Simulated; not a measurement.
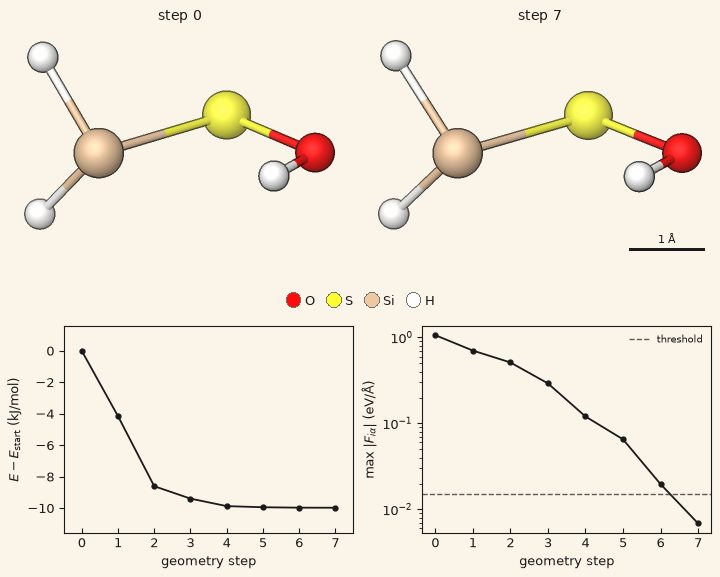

First and last geometry of a relaxation of SiH₃SO (charge −1), with the history of the run. The picture is a ball-and-stick view, seen at a tilt.

The run was meant to prepare an end point of a later path (torsion) calculation, from a guessed geometry; whether the relaxed structure still is that end point isn't judged here.

These are results of an electronic-structure code, RKS PBE-D4/def2-TZVP, not measurements.

Input file:
```yaml
crystal:
  periodic: [false, false, false]
  atoms:
    - { symbol: O, position_ang: [-1.20045, -1.5608, -0.34166] }
    - { symbol: S, position_ang: [0.44399, -1.24044, 0.11137] }
    - { symbol: Si, position_ang: [0.2205, 0.91868, 0.06017] }
    - { symbol: H, position_ang: [-1.57914, -0.66568, -0.44436] }
    - { symbol: H, position_ang: [1.37811, 1.28031, -0.78828] }
    - { symbol: H, position_ang: [0.737, 1.26792, 1.40276] }
total_charge: -1
basis:
  gaussian: { orbitals: def2-TZVP }
hamiltonian:
  xc: pbe
  dispersion: d4
relax:
  f_tol: 0.015
  max_steps: 40
output:
  orbitals: {}
```

Launched with:
```bash
dft run input.yaml --threads 2 --pin off --max-ram 3072MiB --backend cpu --events-out ev --progress --plain --runs-dir out
```

> What do the curves and the structures tell?

It converged. After 7 geometry steps the energy has fallen by 9.97 kJ/mol. Largest force component: 1.1 eV/Å at the start, 0.0069 eV/Å at the end. The largest move after the best rigid fit is that of H6, 0.098 Å. Largest moves by element: H 0.098 Å, O 0.094 Å, S 0.038 Å, Si 0.023 Å. Some distances before and after: Si3–H5 1.480 → 1.540 Å, O1–S2 1.736 → 1.767 Å, S2–Si3 2.171 → 2.195 Å, O1–H4 0.977 → 0.988 Å. Bond angles that change, for instance: H5–Si3–H6 100.9° → 96.4°, S2–O1–H4 103.0° → 99.7°, O1–S2–Si3 94.6° → 97.6°.

```csv
step,"E − E(0), kJ/mol","largest force component, eV/Å"
0,0.00,1.0625
1,-4.15,0.7035
2,-8.60,0.5118
3,-9.39,0.2921
4,-9.87,0.1204
5,-9.94,0.0653
6,-9.97,0.0197
7,-9.97,0.0069
```

Limits of the set-up: the basis has no diffuse functions, which an anion needs.

The PBE-D4/def2-TZVP relaxation behind this (6 atoms in its input) took 14 s (wall time) on 2 threads of Intel Xeon Platinum 8488C (Sapphire Rapids), with a peak memory of 0.21 GiB. The host was shared, and the program was a development build.
